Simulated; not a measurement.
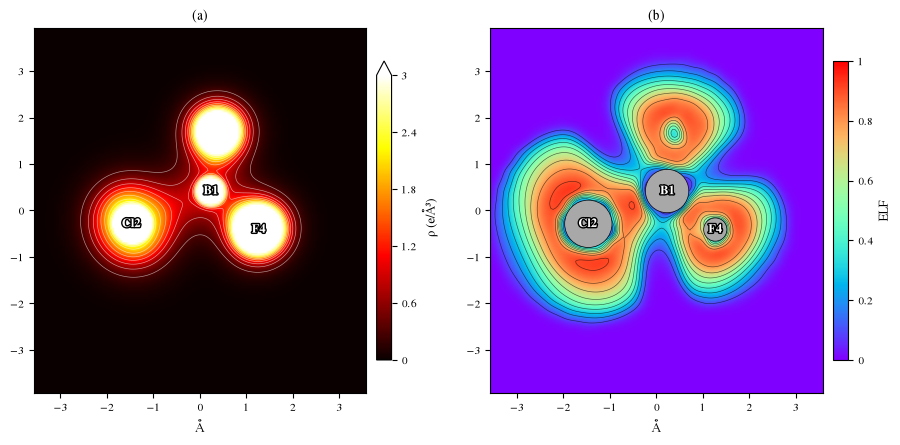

BClF2···NH3···HF. (a) total electron density; (b) electron localisation function on the plane of atoms Cl2, B1 and F4. Grey discs cover the atomic cores in the ELF map.

Not at a stationary point (largest force 1.2 eV/Å).

Level of theory: RKS revPBE/def2-SVP.

```yaml
atoms:
  - { symbol: B, position_ang: [0.3494, -1.7248, 0.3429] }
  - { symbol: Cl, position_ang: [2.0434, -1.0198, 0.3742] }
  - { symbol: F, position_ang: [-0.0016, -2.4942, -0.6776] }
  - { symbol: F, position_ang: [-0.3859, -1.6686, 1.4460] }
  - { symbol: H, position_ang: [-0.5453, 1.4089, -0.3443] }
  - { symbol: N, position_ang: [-0.9526, 0.5525, -0.7360] }
  - { symbol: H, position_ang: [1.3484, 1.4511, 0.9335] }
  - { symbol: F, position_ang: [0.9852, 2.2947, 0.9289] }
  - { symbol: H, position_ang: [-0.8856, 0.6306, -1.7594] }
  - { symbol: H, position_ang: [-1.9554, 0.5697, -0.5085] }
```

Question: Read the bonding off the picture.

Answer: Atoms in the plane: B, Cl and F. B–F (1.33 Å): the density is about 2.2 e/Å³ at the midpoint; the ELF peaks at about 0.85 between the atoms (a polar covalent bond). B–Cl (1.84 Å): ρ is about 1.2 e/Å³ halfway, with its minimum of 0.88 e/Å³ about 0.6 Å from B; the ELF peaks at about 0.90 between the atoms, as expected for a shared but strongly polarised pair. The ELF also peaks beside Cl2, F4 and F3, away from the bonds: lone-pair regions.

Timing: the revPBE/def2-SVP relaxation behind this (10 atoms in its input) took 18 s of wall time on 2 threads of Intel Xeon Platinum 8375C (Ice Lake), with a peak memory of 0.17 GiB. Launch command: `dft run input.yaml --threads 2 --pin off --max-ram 3072MiB --backend cpu --events-out ev --progress --plain --runs-dir out`. The host was shared, and the program was a development build.
